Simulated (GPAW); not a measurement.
# Settings that the conductance of a Co chain with one bond drawn out by 1.4 Å needs, part 2 of 6

Wanted: a convergence study of zero-bias transport through a Co chain with one bond drawn out by 1.4 Å, with run times.

GPAW 26.7.0; GPAW LCAO, PAW setups; Landauer transmission from Green's functions with principal layers (ASE), zero bias.

So far, conductance (G₀): step 2 (base settings) 0.494; step 3 (6 atoms, SCF mesh 1×1×5) 0.499.

**4. Lead periods between scatterer and principal layer, 8 atoms: buffer = 1**

System of this step: Co chain with one bond drawn out by 1.4 Å. The cell holds 8 atoms: 8 Co. Cell: a = 9.000 Å, b = 9.000 Å, c = 18.600 Å, α = 90.0°, β = 90.0°, γ = 90.0°. Regions: left lead, 4 atoms (4 Co); right lead, 4 atoms (4 Co). Vacuum lies along a and b. The structure is stacked along c, and the current runs across the ab planes.

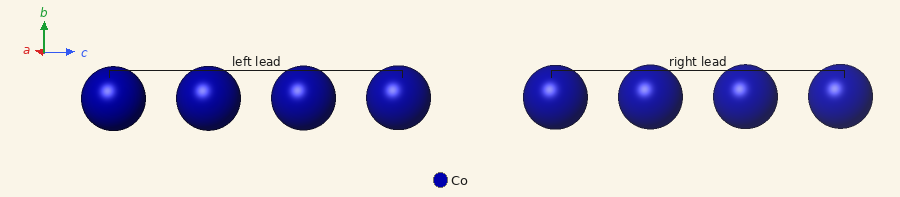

The cell of this step (cobalt blue).

Input file run.py:

```python
import json
import numpy as np
from ase import Atoms
from ase.transport.calculators import TransportCalculator
from gpaw import GPAW, FermiDirac
from gpaw.lcao.tools import get_lcao_hamiltonian
from scipy.linalg import eigh

# The junction with lead layers at both ends, along the third cell vector
device = Atoms(
    ['Co', 'Co', 'Co', 'Co', 'Co', 'Co', 'Co', 'Co'],
    positions=[
        [4.50000, 4.50000, 1.07500],
        [4.50000, 4.50000, 3.22500],
        [4.50000, 4.50000, 5.37500],
        [4.50000, 4.50000, 7.52500],
        [4.50000, 4.50000, 11.07500],
        [4.50000, 4.50000, 13.22500],
        [4.50000, 4.50000, 15.37500],
        [4.50000, 4.50000, 17.52500]],
    cell=[[9.0, 0.0, 0.0], [0.0, 9.0, 0.0], [0.0, 0.0, 18.6]],
    pbc=True,
    magmoms=[2.0, 2.0, 2.0, 2.0, 2.0, 2.0, 2.0, 2.0])

# One principal layer of the lead: the first 3 atoms of the device
lead = Atoms(
    ['Co', 'Co', 'Co'],
    positions=[
        [4.50000, 4.50000, 1.07500],
        [4.50000, 4.50000, 3.22500],
        [4.50000, 4.50000, 5.37500]],
    cell=[[9.0, 0.0, 0.0], [0.0, 9.0, 0.0], [0.0, 0.0, 6.45]],
    pbc=True,
    magmoms=[2.0, 2.0, 2.0])

settings = dict(mode='lcao', basis='szp(dzp)', xc='LDA', h=0.18,
                occupations=FermiDirac(0.1), maxiter=250,
                mixer=dict(beta=0.05, nmaxold=8, weight=100.0),
                convergence=dict(density=0.0001))
energies = np.arange(-2, 2 + 1e-9, 0.05)
eta = 0.0001
n1, n2 = 1, 1
# k and -k transmit alike, so half of the mesh across the current serves
mesh = [(i, j) for i in range(n1) for j in range(n2) if (i, j) <= (-i % n1, -j % n2)]
weights = np.array([1 if (i, j) == (-i % n1, -j % n2) else 2 for i, j in mesh]) / (n1 * n2)

# [... helper functions left out ...]
fermi_lead = ground_state(lead, (1, 1, 18), 'lead.txt')
fermi_device = ground_state(device, (1, 1, 4), 'device.txt')
# [... loop over the mesh left out, but for ...]
        # Shift the lead onto the potential of the device's first layer
        shift = ((H[:, 0, 0] - H0[:, 0, 0]) / S0[0, 0]).real.mean()
# [...]
kT = 8.617333e-5 * 300
bias = [0.1, 0.2, 0.5, 1.0, 1.5, 2.0]
# [... integrals and printing left out ...]
```

On the command line:

```sh
OMP_NUM_THREADS=1 OPENBLAS_NUM_THREADS=1 python run.py
```

The program printed:

```text
basis functions: device 72, principal layer 27
Fermi level: lead -0.6776 eV, device -0.8034 eV; lead shifted by -0.0354 eV
largest coupling past the next layer 3.42e-05 eV, largest misfit of the first layer 0.130 eV
  E-E_F (eV)   T up        T down      [channel counts left out]
    -2.000    5.8798e-01  5.6870e-01
    -1.950    5.8732e-01  5.7567e-01
    -1.900    5.8622e-01  5.8241e-01
    -1.850    5.8888e-01  5.8903e-01
    -1.800    5.8452e-01  5.9591e-01
    -1.750    5.8317e-01  6.0362e-01
    -1.700    5.8201e-01  6.0973e-01
    -1.650    5.8132e-01  6.1492e-01
    -1.600    5.8078e-01  6.1911e-01
    -1.550    5.8072e-01  6.2234e-01
    -1.500    5.8116e-01  6.2476e-01
    -1.450    5.8214e-01  6.2657e-01
    -1.400    5.8369e-01  6.2794e-01
    -1.350    5.8583e-01  6.2898e-01
    -1.300    5.8852e-01  6.2972e-01
    -1.250    5.9067e-01  6.3018e-01
[...]
1.650    4.3210e-01  3.3786e-01
     1.700    4.3015e-01  3.4571e-01
     1.750    4.2815e-01  3.5297e-01
     1.800    4.2609e-01  3.5964e-01
     1.850    4.2399e-01  3.6576e-01
     1.900    4.2183e-01  3.7134e-01
     1.950    4.1964e-01  3.7642e-01
     2.000    4.1740e-01  3.8101e-01
conductance at 300 K: 0.48607 G0 a cell; thermopower 1.296 uV/K
current from the zero-bias T(E) at 0.1 V: 3.7657 uA
current from the zero-bias T(E) at 0.2 V: 7.5292 uA
current from the zero-bias T(E) at 0.5 V: 18.788 uA
current from the zero-bias T(E) at 1.0 V: 37.317 uA
current from the zero-bias T(E) at 1.5 V: 54.537 uA
current from the zero-bias T(E) at 2.0 V: 70.275 uA
```

Wall time 43 s (1 thread of Arm Neoverse V2, shared host); peak memory 1.1 GiB.

Numbers from this step:

| Item | Value |
| --- | --- |
| conductance | 0.4861 G₀ |
| largest misfit of the first principal layer | 0.1304 eV |
| shift that aligns the lead | -0.03539 eV |
| basis functions of the junction | 72 |
| transmission at the Fermi level, spin up | 0.4470 |
| transmission at the Fermi level, spin down | 0.5255 |
| site moments | 2.281, 2.247, 2.245, 2.369, 2.369, 2.245, 2.247, 2.281 μB |

Each spin. Transmission, zone mean against energy, zero at the Fermi level:

| energy (eV) | T, spin up | T, spin down |
| --- | --- | --- |
| -2.0000 | 0.588 | 0.569 |
| -1.7500 | 0.583 | 0.604 |
| -1.5000 | 0.581 | 0.625 |
| -1.2500 | 0.591 | 0.630 |
| -1.2000 | 0.595 | 0.630 |
| -1.1500 | 0.598 | 0.630 |
| -1.0000 | 0.367 | 0.629 |
| -0.7500 | 0.400 | 0.620 |
| -0.5000 | 0.422 | 0.601 |
| -0.2500 | 0.437 | 0.570 |
| 0.0000 | 0.447 | 0.525 |
| 0.2500 | 0.453 | 0.472 |
| 0.5000 | 0.455 | 0.411 |
| 0.5500 | 0.455 | 0.392 |
| 0.7500 | 0.455 | 0.121 |
| 1.0000 | 0.451 | 0.186 |
| 1.2500 | 0.445 | 0.255 |
| 1.5000 | 0.438 | 0.312 |
| 1.7500 | 0.428 | 0.353 |
| 2.0000 | 0.417 | 0.381 |

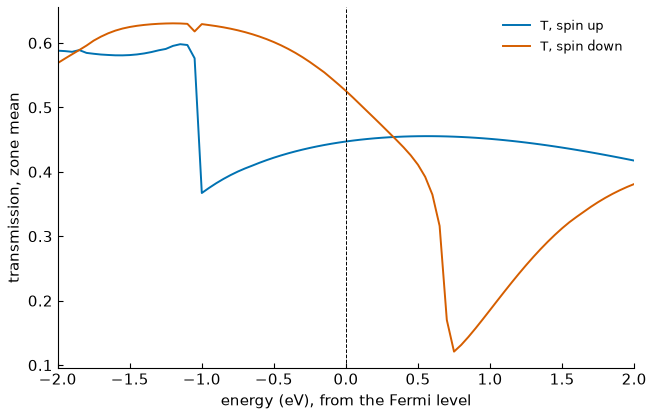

Transmission, zone mean, plotted against energy.

Not self-consistent under bias; the bias window is split evenly. Current through one cell, from the zero-bias transmission against bias:

| bias (V) | current through one cell, from the zero-bias transmission (μA) |
| --- | --- |
| 0.100 | 3.77 |
| 0.200 | 7.53 |
| 0.500 | 18.8 |
| 1.000 | 37.3 |
| 1.500 | 54.5 |
| 2.000 | 70.3 |

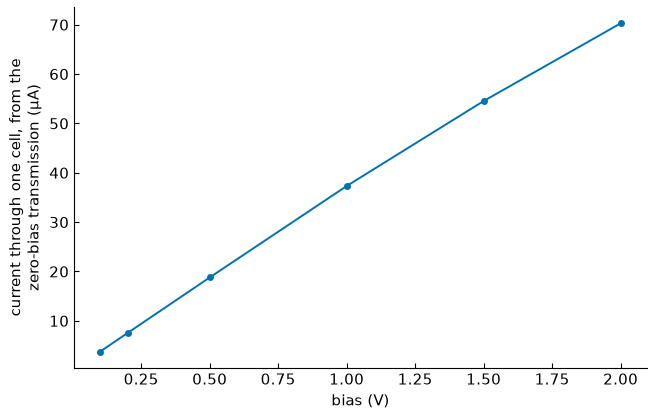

Current through one cell, from the zero-bias transmission against bias.

Site moment by atom:

| atom | site moment (μB) |
| --- | --- |
| Co1 | 2.28 |
| Co2 | 2.25 |
| Co3 | 2.24 |
| Co4 | 2.37 |
| Co5 | 2.37 |
| Co6 | 2.24 |
| Co7 | 2.25 |
| Co8 | 2.28 |

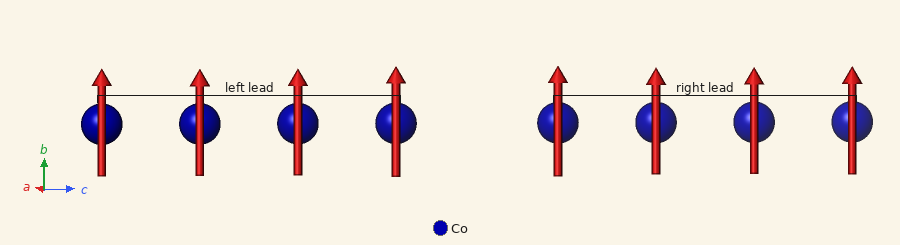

Site moment as arrows, the longest 2.37 μB. Up and down stand for the sign. Arrows give size and sign along the axis of quantisation, drawn up and down the page.

The conductance, 0.486 G₀, lies 1.6 % below that of the base run. Couplings past the next layer reach 3.4e-5 eV, small enough to drop; the matrix elements of the cell's first layer differ from the bulk lead's by up to 0.13 eV. That layer keeps its own values in the calculation, and only beyond it is the lead taken as perfect.

**5. Varying the lead periods between scatterer and principal layer, 14 atoms: buffer = 4**

System of this step: Co chain with one bond drawn out by 1.4 Å. The cell holds 14 atoms: 14 Co. Its edges and angles: a = 9.000 Å, b = 9.000 Å, c = 31.500 Å, α = 90.0°, β = 90.0°, γ = 90.0°. Regions: left lead, 7 atoms (7 Co); right lead, 7 atoms (7 Co). Vacuum lies along a and b. The structure is stacked along c, and the current runs across the ab planes.

run.py: that of step 4 with these lines changed.

```diff
@@ -10,3 +10,3 @@
 device = Atoms(
-    ['Co', 'Co', 'Co', 'Co', 'Co', 'Co', 'Co', 'Co'],
+    ['Co', 'Co', 'Co', 'Co', 'Co', 'Co', 'Co', 'Co', 'Co', 'Co', 'Co', 'Co', 'Co', 'Co'],
     positions=[
@@ -16,9 +16,15 @@
         [4.50000, 4.50000, 7.52500],
-        [4.50000, 4.50000, 11.07500],
-        [4.50000, 4.50000, 13.22500],
-        [4.50000, 4.50000, 15.37500],
-        [4.50000, 4.50000, 17.52500]],
-    cell=[[9.0, 0.0, 0.0], [0.0, 9.0, 0.0], [0.0, 0.0, 18.6]],
+        [4.50000, 4.50000, 9.67500],
+        [4.50000, 4.50000, 11.82500],
+        [4.50000, 4.50000, 13.97500],
+        [4.50000, 4.50000, 17.52500],
+        [4.50000, 4.50000, 19.67500],
+        [4.50000, 4.50000, 21.82500],
+        [4.50000, 4.50000, 23.97500],
+        [4.50000, 4.50000, 26.12500],
+        [4.50000, 4.50000, 28.27500],
+        [4.50000, 4.50000, 30.42500]],
+    cell=[[9.0, 0.0, 0.0], [0.0, 9.0, 0.0], [0.0, 0.0, 31.5]],
     pbc=True,
-    magmoms=[2.0, 2.0, 2.0, 2.0, 2.0, 2.0, 2.0, 2.0])
+    magmoms=[2.0, 2.0, 2.0, 2.0, 2.0, 2.0, 2.0, 2.0, 2.0, 2.0, 2.0, 2.0, 2.0, 2.0])
 
@@ -48,3 +54,3 @@
 fermi_lead = ground_state(lead, (1, 1, 18), 'lead.txt')
-fermi_device = ground_state(device, (1, 1, 4), 'device.txt')
+fermi_device = ground_state(device, (1, 1, 3), 'device.txt')
 # [... loop over the mesh left out, but for ...]
```

The program printed:

```text
basis functions: device 126, principal layer 27
Fermi level: lead -0.6776 eV, device -0.7566 eV; lead shifted by -0.0091 eV
largest coupling past the next layer 3.42e-05 eV, largest misfit of the first layer 0.066 eV
  E-E_F (eV)   T up        T down      [channel counts left out]
    -2.000    5.7370e-01  5.5798e-01
    -1.950    5.7405e-01  5.6462e-01
    -1.900    5.7697e-01  5.7121e-01
[...]
1.950    4.1598e-01  3.6300e-01
     2.000    4.1392e-01  3.6684e-01
conductance at 300 K: 0.50054 G0 a cell; thermopower 1.003 uV/K
current from the zero-bias T(E) at 0.1 V: 3.8768 uA
current from the zero-bias T(E) at 0.2 V: 7.7454 uA
current from the zero-bias T(E) at 0.5 V: 19.23 uA
current from the zero-bias T(E) at 1.0 V: 37.719 uA
current from the zero-bias T(E) at 1.5 V: 54.807 uA
current from the zero-bias T(E) at 2.0 V: 70.617 uA
```

Run time: 2.5 min. Hardware: 1 thread; peak memory 1.8 GiB.

The conductance, 0.501 G₀, lies 1.4 % above that of the base run. Couplings past the next layer reach 3.4e-5 eV, small enough to drop; the matrix elements of the cell's first layer differ from the bulk lead's by up to 0.066 eV. That layer keeps its own values in the calculation, and only beyond it is the lead taken as perfect.

**6. Varying the lead periods between scatterer and principal layer, 18 atoms: buffer = 6**

System of this step: Co chain with one bond drawn out by 1.4 Å. The cell holds 18 atoms: 18 Co. Cell: a = 9.000 Å, b = 9.000 Å, c = 40.100 Å, α = 90.0°, β = 90.0°, γ = 90.0°. Regions: left lead, 9 atoms (9 Co); right lead, 9 atoms (9 Co). Vacuum lies along a and b. The structure is stacked along c, and the current runs across the ab planes.

run.py: that of step 5 with these lines changed.

```diff
@@ -10,3 +10,3 @@
 device = Atoms(
-    ['Co', 'Co', 'Co', 'Co', 'Co', 'Co', 'Co', 'Co', 'Co', 'Co', 'Co', 'Co', 'Co', 'Co'],
+    ['Co', 'Co', 'Co', 'Co', 'Co', 'Co', 'Co', 'Co', 'Co', 'Co', 'Co', 'Co', 'Co', 'Co', 'Co', 'Co', 'Co', 'Co'],
     positions=[
@@ -19,4 +19,4 @@
         [4.50000, 4.50000, 13.97500],
-        [4.50000, 4.50000, 17.52500],
-        [4.50000, 4.50000, 19.67500],
+        [4.50000, 4.50000, 16.12500],
+        [4.50000, 4.50000, 18.27500],
         [4.50000, 4.50000, 21.82500],
@@ -25,6 +25,10 @@
         [4.50000, 4.50000, 28.27500],
-        [4.50000, 4.50000, 30.42500]],
-    cell=[[9.0, 0.0, 0.0], [0.0, 9.0, 0.0], [0.0, 0.0, 31.5]],
+        [4.50000, 4.50000, 30.42500],
+        [4.50000, 4.50000, 32.57500],
+        [4.50000, 4.50000, 34.72500],
+        [4.50000, 4.50000, 36.87500],
+        [4.50000, 4.50000, 39.02500]],
+    cell=[[9.0, 0.0, 0.0], [0.0, 9.0, 0.0], [0.0, 0.0, 40.1]],
     pbc=True,
-    magmoms=[2.0, 2.0, 2.0, 2.0, 2.0, 2.0, 2.0, 2.0, 2.0, 2.0, 2.0, 2.0, 2.0, 2.0])
+    magmoms=[2.0, 2.0, 2.0, 2.0, 2.0, 2.0, 2.0, 2.0, 2.0, 2.0, 2.0, 2.0, 2.0, 2.0, 2.0, 2.0, 2.0, 2.0])
 
@@ -54,3 +58,3 @@
 fermi_lead = ground_state(lead, (1, 1, 18), 'lead.txt')
-fermi_device = ground_state(device, (1, 1, 3), 'device.txt')
+fermi_device = ground_state(device, (1, 1, 2), 'device.txt')
 # [... loop over the mesh left out, but for ...]
```

The program printed:

```text
basis functions: device 162, principal layer 27
Fermi level: lead -0.6776 eV, device -0.7428 eV; lead shifted by -0.0027 eV
largest coupling past the next layer 3.42e-05 eV, largest misfit of the first layer 0.014 eV
  E-E_F (eV)   T up        T down      [channel counts left out]
    -2.000    5.7901e-01  5.5691e-01
    -1.950    5.7955e-01  5.6324e-01
    -1.900    5.8096e-01  5.6948e-01
[...]
1.950    4.1575e-01  3.6271e-01
     2.000    4.1377e-01  3.6630e-01
conductance at 300 K: 0.50018 G0 a cell; thermopower 0.9002 uV/K
current from the zero-bias T(E) at 0.1 V: 3.8743 uA
current from the zero-bias T(E) at 0.2 V: 7.742 uA
current from the zero-bias T(E) at 0.5 V: 19.243 uA
current from the zero-bias T(E) at 1.0 V: 37.794 uA
current from the zero-bias T(E) at 1.5 V: 54.898 uA
current from the zero-bias T(E) at 2.0 V: 70.657 uA
```

Elapsed: 4 min, on 1 thread; peak memory 2.1 GiB.

Each spin. Table of transmission, zone mean by energy, zero at the Fermi level:

| energy (eV) | T, spin up | T, spin down |
| --- | --- | --- |
| -2.0000 | 0.579 | 0.557 |
| -1.7500 | 0.591 | 0.592 |
| -1.5000 | 0.625 | 0.611 |
| -1.4500 | 0.627 | 0.613 |
| -1.2500 | 0.579 | 0.621 |
| -1.0000 | 0.451 | 0.629 |
| -0.9500 | 0.376 | 0.629 |
| -0.7500 | 0.401 | 0.624 |
| -0.5000 | 0.425 | 0.601 |
| -0.2500 | 0.442 | 0.574 |
| 0.0000 | 0.452 | 0.549 |
| 0.2500 | 0.457 | 0.489 |
| 0.4000 | 0.457 | 0.429 |
| 0.5000 | 0.457 | 0.380 |
| 0.7500 | 0.454 | 0.113 |
| 1.0000 | 0.448 | 0.180 |
| 1.2500 | 0.441 | 0.253 |
| 1.5000 | 0.433 | 0.308 |
| 1.7500 | 0.423 | 0.344 |
| 2.0000 | 0.414 | 0.366 |

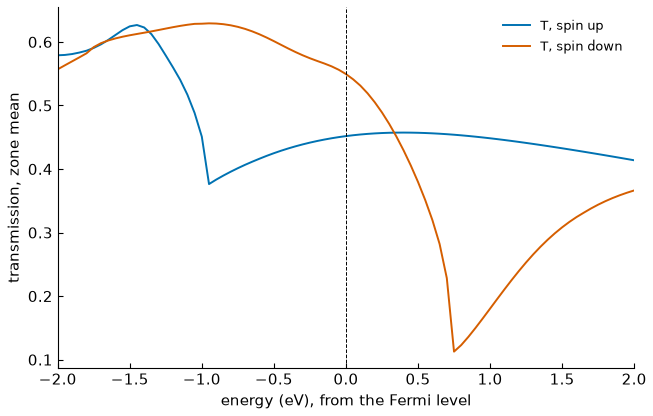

Transmission, zone mean against energy.

The conductance, 0.500 G₀, lies 1.3 % above that of the base run. Couplings past the next layer reach 3.4e-5 eV, small enough to drop; the matrix elements of the cell's first layer differ from the bulk lead's by up to 0.014 eV. That layer keeps its own values in the calculation, and only beyond it is the lead taken as perfect.

**7. Convergence in the lead periods between scatterer and principal layer**

The runs and the base run on one axis.

This step: convergence of the conductance (GPAW 26.7.0).

Table of conductance by lead periods between scatterer and principal layer:

| lead periods between scatterer and principal layer | conductance (G₀) |
| --- | --- |
| 0.00 | 0.499 |
| 1.00 | 0.486 |
| 2.00 | 0.494 |
| 4.00 | 0.501 |
| 6.00 | 0.500 |

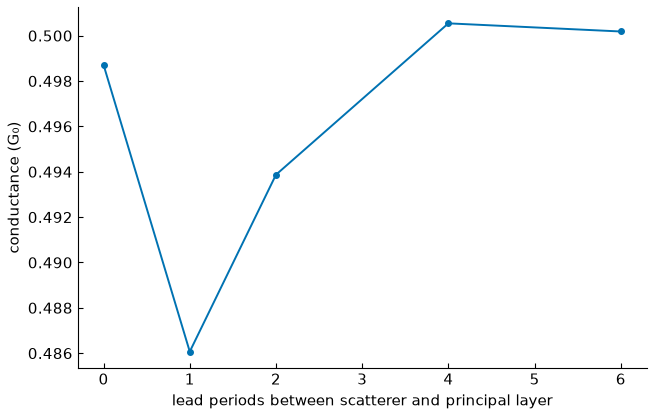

Conductance, plotted against lead periods between scatterer and principal layer.

(Part 2 of 6 ends here.)

[Logs are printed without paths, hosts, clocks, repeated set-up lines and the standing remarks that a program may print on its own settings, such as how far it seeks lower states.]

[Hosts, paths, dates, database ids (printed as entryN), source tags and the programs' standing remarks are cut or masked in the printed files.]
